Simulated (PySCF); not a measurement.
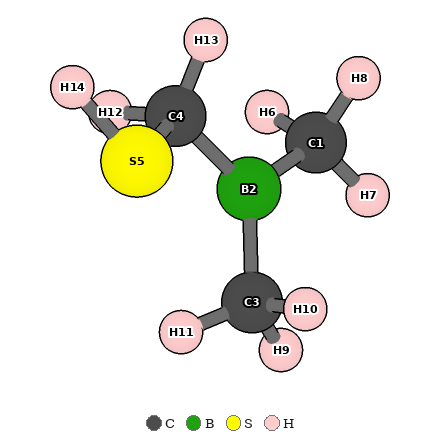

C₃H₉BS, SMILES CB(C)CS. Vertical core-electron binding energies by ΔSCF (B3LYP, pcX-2 on the ionised atom, pcseg-1 elsewhere, spin-free X2C; PySCF, at a PBE0-D3(BJ)/def2-SVP geometry (no frequency check)), gas phase, against the vacuum level. One atom of each kind was ionised; within a panel, areas follow the number of like atoms and 2j + 1 (2p levels are split by first-order spin-orbit coupling, an approximation), each panel is scaled alone, Gaussians of 0.8 eV full width. Only the regions named are shown. Lines closer than the width merge in the curve.

Predict the S 2p, C 1s and S 1s photoelectron lines.

| level | atoms | binding energy (eV) |
| --- | --- | --- |
| S 2p1/2 | S5 | 170.2 |
| S 2p3/2 | S5 | 169.0 |
| C 1s | C4 | 290.7 |
| C 1s | C1, C3 | 290.2 |
| S 1s | S5 | 2475.0 |

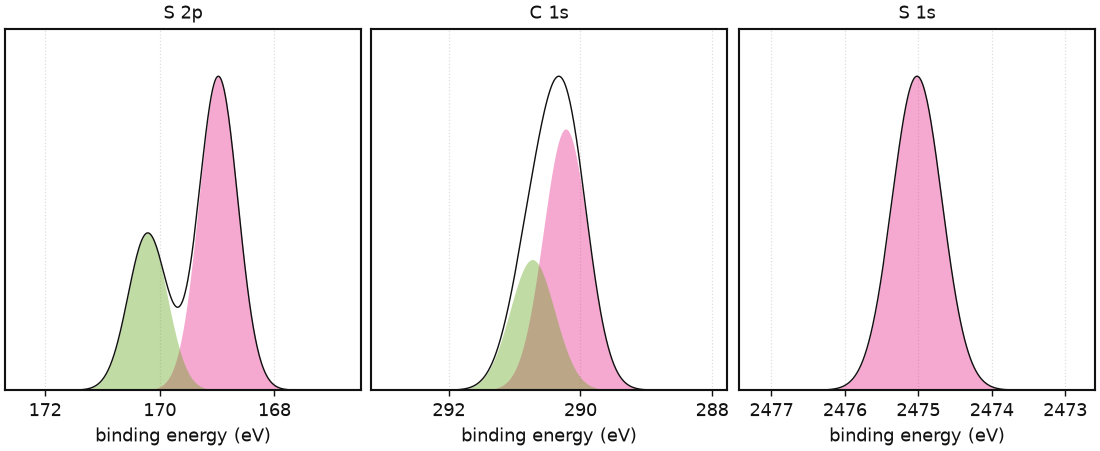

Note: one conformer of a flexible molecule.

The PySCF run behind this (14 atoms in its input) took 37 s of wall time on one thread of Arm Neoverse V2, with a peak memory of 0.69 GiB. The host was shared, so the time is rough.
